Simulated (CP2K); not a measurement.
**PBE/DZVP-MOLOPT-SR-GTH (core potential) run of Si2H4ClF (SMILES F[SiH]([SiH3])Cl)**

Aim: the vertical singlet–triplet gap of Si2H4ClF at PBE/DZVP-MOLOPT-SR-GTH (core potential), from 2 runs. 

The results are computed with CP2K 2026.2.

### Step 1. The system as given

Si2H4ClF: 8 atoms, total charge 0, spin state singlet. SMILES: `F[SiH]([SiH3])Cl`. The shape is that of a PBE0-D4/def2-TZVP optimisation.

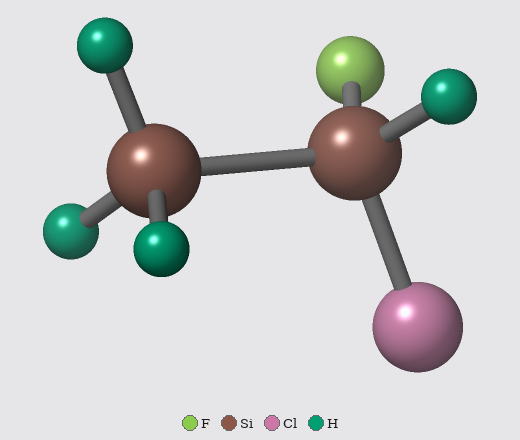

Viewed from a chosen angle; fluorine green, silicon brown, chlorine pink, hydrogen teal.

### Step 2. The energy at PBE/DZVP-MOLOPT-SR-GTH (core potential)

molecule.xyz reads:

```xyz
8

F     -1.329000     1.796800     0.161200
Si    -0.382900     0.812800    -0.667700
Si     0.539000    -0.793000     0.761300
Cl    -1.534100    -0.130100    -2.075900
H      0.596600     1.655400    -1.392300
H      1.355700    -0.131100     1.812300
H      1.403500    -1.693800    -0.044400
H     -0.556600    -1.574100     1.389600
```

job.inp reads:

```
&GLOBAL
    PROJECT job
    RUN_TYPE ENERGY
    PRINT_LEVEL MEDIUM
&END GLOBAL

&FORCE_EVAL
    METHOD Quickstep
    &DFT
        BASIS_SET_FILE_NAME BASIS_MOLOPT
        POTENTIAL_FILE_NAME GTH_POTENTIALS
        CHARGE 0
        MULTIPLICITY 1
        &QS
            METHOD GPW
            EPS_DEFAULT 1.0E-10
        &END QS
        &MGRID
            CUTOFF 400
            REL_CUTOFF 50
            NGRIDS 4
        &END MGRID
        &POISSON
            PERIODIC NONE
            POISSON_SOLVER MULTIPOLE
        &END POISSON
        &SCF
            SCF_GUESS ATOMIC
            EPS_SCF 1.0E-06
            MAX_SCF 30
            &OT ON
                MINIMIZER DIIS
                PRECONDITIONER FULL_ALL
            &END OT
            &OUTER_SCF
                EPS_SCF 1.0E-06
                MAX_SCF 8
            &END OUTER_SCF
        &END SCF
        &XC
            &XC_FUNCTIONAL PBE
            &END XC_FUNCTIONAL
        &END XC
        &PRINT
            &MOMENTS
                PERIODIC F
                REFERENCE COM
                MAX_MOMENT 1
            &END MOMENTS
            &MO_CUBES
                NLUMO 1
                NHOMO -1
                WRITE_CUBE F
            &END MO_CUBES
            &HIRSHFELD OFF
            &END HIRSHFELD
        &END PRINT
    &END DFT
    &SUBSYS
        &CELL
            ABC [angstrom] 9.9 10.5 10.9
            PERIODIC NONE
        &END CELL
        &TOPOLOGY
            COORD_FILE_NAME molecule.xyz
            COORD_FILE_FORMAT XYZ
            &CENTER_COORDINATES
            &END CENTER_COORDINATES
        &END TOPOLOGY
        &KIND F
            BASIS_SET DZVP-MOLOPT-SR-GTH-q7
            POTENTIAL GTH-PBE-q7
        &END KIND
        &KIND Si
            BASIS_SET DZVP-MOLOPT-SR-GTH-q4
            POTENTIAL GTH-PBE-q4
        &END KIND
        &KIND Cl
            BASIS_SET DZVP-MOLOPT-SR-GTH-q7
            POTENTIAL GTH-PBE-q7
        &END KIND
        &KIND H
            BASIS_SET DZVP-MOLOPT-SR-GTH-q1
            POTENTIAL GTH-PBE-q1
        &END KIND
    &END SUBSYS
&END FORCE_EVAL
```

The run is started by

```sh
OMP_NUM_THREADS=1 cp2k.psmp job.inp > job.out
```

Standard output:

```text
CP2K| version string:                                       CP2K version 2026.2
[...]
 GLOBAL| Method name                                                        CP2K
[...]
 GLOBAL| Run type                                                         ENERGY
[...]
 DFT| Spin restricted Kohn-Sham (RKS) calculation                            RKS
 DFT| Multiplicity                                                             1
[...]
 DFT| Charge                                                                   0
[...]
 FUNCTIONAL| PBE:
 QS| Method:                                                                 GPW
[...]
 QS| Density cutoff [a.u.]:                                                200.0
[...]
 QS| Relative density cutoff [a.u.]:                                        25.0
[...]
                             - Atoms:                                          8
[...]
                             - Spherical basis functions:                     72
[...]
 Number of electrons:                                                         26
[...]
     1 OT DIIS     0.15E+00    1.0     0.18785413       -47.1286650522 -4.71E+01
[...]
     1 OT DIIS     0.15E+00    2.1     0.00000083       -49.5146816658 -6.59E-11
  *** SCF run converged in     1 steps ***
[...]
  Overlap energy of the core charge distribution:               0.00000004426257
  Self energy of the core charge distribution:               -124.18408121148839
  Core Hamiltonian energy:                                     32.33396701995076
  Hartree energy:                                              53.74873066838846
  Exchange-correlation energy:                                -11.41329818694111
  Total energy:                                               -49.51468166582771
[...]
                     Mulliken Population Analysis
 #  Atom  Element  Kind  Atomic population                           Net charge
       1     F        1          7.296095                             -0.296095
       2     Si       2          3.667883                              0.332117
       3     Si       2          4.172734                             -0.172734
       4     Cl       3          7.114496                             -0.114496
       5     H        4          0.939810                              0.060190
       6     H        4          0.937361                              0.062639
       7     H        4          0.936756                              0.063244
       8     H        4          0.934864                              0.065136
 # Total charge                             26.000000                 -0.000000
[...]
  Dipole moment [Debye]
    X=  0.1455929E+01 Y= -0.6281070E+00 Z=  0.3678818E+00  Total=      1.6277541
[...]
 HOMO - LUMO gap [eV] :    5.806546
 ENERGY| Total FORCE_EVAL ( QS ) energy [hartree]            -49.514681665827709
[...]
```

Run time: 35 s. Hardware: 1 thread of Arm Neoverse V2, shared host; peak memory 0.84 GiB.

### Step 3. The triplet at the same level

gas.inp reads:

```
&GLOBAL
   PROJECT_NAME gas
   RUN_TYPE ENERGY
   PRINT_LEVEL MEDIUM
&END GLOBAL

&FORCE_EVAL
   METHOD Quickstep
   &DFT
      BASIS_SET_FILE_NAME BASIS_MOLOPT
      POTENTIAL_FILE_NAME GTH_POTENTIALS
      MULTIPLICITY 3
      LSD T
      ! Quickstep
      &QS
         METHOD GPW
         EPS_DEFAULT 1.0E-10
      &END QS
      ! real-space grids
      &MGRID
         CUTOFF 400
         REL_CUTOFF 50
         NGRIDS 4
      &END MGRID
      ! no periodic images
      &POISSON
         PERIODIC NONE
         POISSON_SOLVER MULTIPOLE
      &END POISSON
      ! SCF settings
      &SCF
         SCF_GUESS ATOMIC
         EPS_SCF 1.0E-05
         MAX_SCF 40
         &OT
            MINIMIZER DIIS
            PRECONDITIONER FULL_ALL
         &END OT
         &OUTER_SCF
            EPS_SCF 1.0E-05
            MAX_SCF 2
         &END OUTER_SCF
      &END SCF
      ! functional
      &XC
         &XC_FUNCTIONAL PBE
         &END XC_FUNCTIONAL
      &END XC
      ! extra output
      &PRINT
         &MOMENTS
            PERIODIC F
            REFERENCE COM
            MAX_MOMENT 1
         &END MOMENTS
         &MO_CUBES
            NLUMO 2
            NHOMO -1
            WRITE_CUBE F
         &END MO_CUBES
         &HIRSHFELD OFF
         &END HIRSHFELD
      &END PRINT
   &END DFT
   ! structure
   &SUBSYS
      ! box in angstrom
      &CELL
         ABC 9.9 10.5 10.9
         PERIODIC NONE
      &END CELL
      &COORD
         F     -1.329000     1.796800     0.161200
         Si    -0.382900     0.812800    -0.667700
         Si     0.539000    -0.793000     0.761300
         Cl    -1.534100    -0.130100    -2.075900
         H      0.596600     1.655400    -1.392300
         H      1.355700    -0.131100     1.812300
         H      1.403500    -1.693800    -0.044400
         H     -0.556600    -1.574100     1.389600
      &END COORD
      &TOPOLOGY
         &CENTER_COORDINATES
         &END CENTER_COORDINATES
      &END TOPOLOGY
      &KIND F
         BASIS_SET DZVP-MOLOPT-SR-GTH-q7
         POTENTIAL GTH-PBE-q7
      &END KIND
      &KIND Si
         BASIS_SET DZVP-MOLOPT-SR-GTH-q4
         POTENTIAL GTH-PBE-q4
      &END KIND
      &KIND Cl
         BASIS_SET DZVP-MOLOPT-SR-GTH-q7
         POTENTIAL GTH-PBE-q7
      &END KIND
      &KIND H
         BASIS_SET DZVP-MOLOPT-SR-GTH-q1
         POTENTIAL GTH-PBE-q1
      &END KIND
   &END SUBSYS
&END FORCE_EVAL
```

The run is started by

```sh
OMP_NUM_THREADS=1 cp2k.psmp gas.inp > gas.out
```

Standard output, shortened:

```text
CP2K| version string:                                       CP2K version 2026.2
[...]
 GLOBAL| Method name                                                        CP2K
[...]
 GLOBAL| Run type                                                         ENERGY
[...]
 DFT| Spin unrestricted (spin-polarized) Kohn-Sham calculation               UKS
 DFT| Multiplicity                                                             3
[...]
 DFT| Charge                                                                   0
[...]
 FUNCTIONAL| PBE:
 QS| Method:                                                                 GPW
[...]
 QS| Density cutoff [a.u.]:                                                200.0
[...]
 QS| Relative density cutoff [a.u.]:                                        25.0
[...]
                             - Atoms:                                          8
[...]
                             - Spherical basis functions:                     72
[...]
 Number of electrons:                                                         14
[...]
     1 OT DIIS     0.15E+00    1.7     0.11099911       -46.9479086619 -4.69E+01
[...]
    11 OT DIIS     0.15E+00    1.8     0.00000573       -49.3151640253 -1.27E-07
  *** SCF run converged in    11 steps ***
[...]
  Overlap energy of the core charge distribution:               0.00000004426257
  Self energy of the core charge distribution:               -124.18408121148839
  Core Hamiltonian energy:                                     32.36451420914728
  Hartree energy:                                              53.87422595155836
  Exchange-correlation energy:                                -11.36982301879338
  Total energy:                                               -49.31516402531355
[...]
                     Mulliken Population Analysis
 #  Atom  Element  Kind  Atomic population (alpha,beta) Net charge  Spin moment
       1     F        1         3.602222     3.591841    -0.194063     0.010381
       2     Si       2         2.456733     1.509313     0.033954     0.947420
       3     Si       2         2.324045     1.778019    -0.102064     0.546025
       4     Cl       3         3.618345     3.401278    -0.019622     0.217067
[...]
  Dipole moment [Debye]
    X=  0.1062484E+01 Y= -0.1010207E+01 Z=  0.1978659E+00  Total=      1.4793717
[...]
 HOMO - LUMO gap [eV] :    1.283378
 ENERGY| Total FORCE_EVAL ( QS ) energy [hartree]            -49.315164025313550
[...]
```

It took 93 s on 1 thread of Arm Neoverse V2, shared host; peak memory 1.1 GiB.

### Step 4. Results

Level: PBE/DZVP-MOLOPT-SR-GTH (core potential).

```
                                        quantity         value
                           singlet: total energy  -49.51468 Eh
                          singlet: dipole moment        1.63 D
                            singlet: HOMO energy      -7.12 eV
                            singlet: LUMO energy      -1.31 eV
                          singlet: HOMO–LUMO gap       5.81 eV
                           triplet: total energy  -49.31516 Eh
                          triplet: dipole moment        1.48 D
     triplet: HOMO energy (highest over α and β)      -1.95 eV
                                   triplet: ⟨S²⟩         2.003
vertical energy of the triplet above the singlet      5.429 eV
```

At this shape the triplet lies 5.43 eV (524 kJ/mol) above the singlet.
